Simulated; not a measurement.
## Ligand exchange: ICl + GeH3(CH3) → HI + GeH2(CH3)Cl

Gas-phase species: ICl (iodine monochloride), singlet; GeH3(CH3) (methyl germane), singlet; HI (hydrogen iodide), singlet; GeH2(CH3)Cl, singlet. The partners trade Cl for H: I–Cl and Ge–H bonds give way to I–H and Ge–Cl.

Shapes, held fixed at every level: PBE0-D4/def2-TZVP. Programs: an electronic-structure code. The zero-point and thermal change to 298 K, harmonic and unscaled (PBE0-D4/def2-TZVP), is -1.8 kJ/mol.

| level | kind | ΔH(298 K) (kJ/mol) | less CCSD(T)/def2-TZVPP | core time (sum over the molecules) |
| --- | --- | --- | --- | --- |
| SPW92/def2-TZVPP | LDA | -149.5 | +15.0 | 6.8 s |
| B3LYP-D4/def2-TZVPP | global hybrid | -147.9 | +16.6 | 23 s |
| r2SCAN0-D4/def2-TZVPP | global hybrid | -163.8 | +0.7 | 27 s |
| wB97X-V/def2-TZVPP | range-separated hybrid | -157.5 | +7.0 | 37 s |
| B2PLYP/def2-TZVPP | double hybrid | -156.4 | +8.1 | 28 s |
| CCSD/def2-TZVPP | coupled cluster or CI | -166.2 | -1.7 | – |
| CCSD(T)/def2-TZVPP | coupled cluster or CI | -164.5 | 0.0 | – |

The highest level, CCSD(T)/def2-TZVPP, gives ΔH(298 K) = -164.5 kJ/mol; the levels span -166.2 to -147.9. The column of differences is taken from that level and isn't an error. No measured value is set beside it here. For atoms past krypton def2 sets carry core potentials with scalar relativity. Relativity is left out for Ge. Outer-core shells of Ge, I are correlated, in sets that cover them unevenly. Core time is wall time times threads, on shared x86 and Arm servers, and rough.

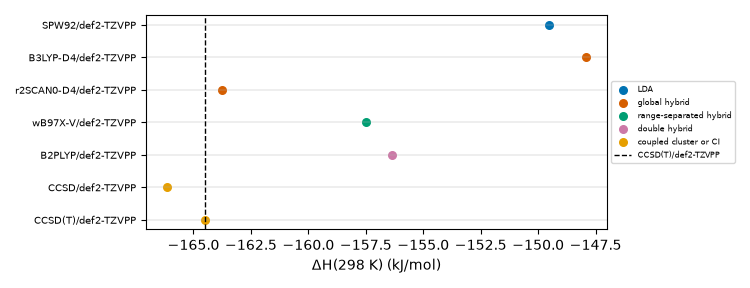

The values of the table, level by level.

Timing: 22 timed runs behind this (inputs of 2 to 8 atoms) took 0.54 s to 1.7 min of wall time each (median 4.9 s), on 2 threads of AMD EPYC 7R13 (where recorded). For example: B3LYP-D4/def2-TZVPP single point (3 runs), 1.4 to 5.5 s each; PBE0-D4/def2-TZVP vibrational analysis (4 runs), 3.6 s to 1.7 min each. This isn't a like-for-like benchmark. Some hosts were shared, so the times are rough. The program was a development build.
